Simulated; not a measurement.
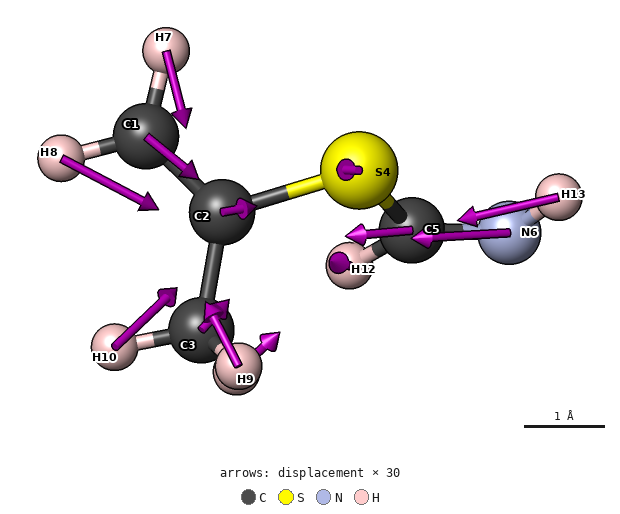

A relaxation of C$_{4}$H$_{7}$NS. The starting structure is drawn; purple arrows show the displacements, magnified 30 times. The two geometries are superimposed by the best rigid fit.

A ball-and-stick model, seen at a tilt.

The start comes from PBE-D4/def2-SVP.

Method: RKS PBE0-D4/def2-TZVP.

The input:
```yaml
crystal:
  periodic: [false, false, false]
  atoms:
    - {symbol: C, position_ang: [-1.624476, -1.341848, -0.055765]}
    - {symbol: C, position_ang: [-0.489216, -0.674810, 0.236211]}
    - {symbol: C, position_ang: [0.881582, -1.289117, 0.285329]}
    - {symbol: S, position_ang: [-0.626330, 1.044613, 0.743633]}
    - {symbol: C, position_ang: [0.423437, 1.880451, -0.443152]}
    - {symbol: N, position_ang: [0.763706, 3.108872, -0.431545]}
    - {symbol: H, position_ang: [-2.601008, -0.835971, -0.076274]}
    - {symbol: H, position_ang: [-1.598756, -2.423190, -0.267499]}
    - {symbol: H, position_ang: [1.311922, -1.208522, 1.305199]}
    - {symbol: H, position_ang: [0.849133, -2.356821, -0.008092]}
    - {symbol: H, position_ang: [1.587038, -0.766620, -0.394413]}
    - {symbol: H, position_ang: [0.761506, 1.222118, -1.272618]}
    - {symbol: H, position_ang: [0.381960, 3.606245, 0.393688]}
basis:
  gaussian: {orbitals: def2-TZVP}
hamiltonian: {xc: pbe0, dispersion: d4}
relax: {f_tol: 0.005, max_steps: 150}
```

Launched with:
```bash
dft run in.yaml --threads 4 --pin off --events-out ev --progress --plain --max-ram 10444MiB
```

> Describe the change and its energy.

The largest moves after the best rigid fit, 0.047 Å, are those of N6 and H8. Largest moves by element: H 0.047 Å, N 0.046 Å, C 0.031 Å, S 0.018 Å. Some distances before and after: S4–C5 1.791 → 1.763 Å, C2–S4 1.798 → 1.773 Å, C1–C2 1.349 → 1.329 Å, C1–H7 1.100 → 1.083 Å. After 10 accepted moves (12 points after the start) the energy has fallen by 1.79 kcal/mol. Largest force component: 0.85 eV/Å at the start, 0.0035 eV/Å at the end. The line search rejected the trial steps at points 9, 11 of the run, counted from 0. The forces were under the threshold at step 10 (counted from 0), but the run went on from there.

Run time: the PBE0-D4/def2-TZVP relaxation behind this (13 atoms in its input) needed 57 s of wall time on 4 threads of Arm Neoverse V1. The host was shared, and the program was a development build.
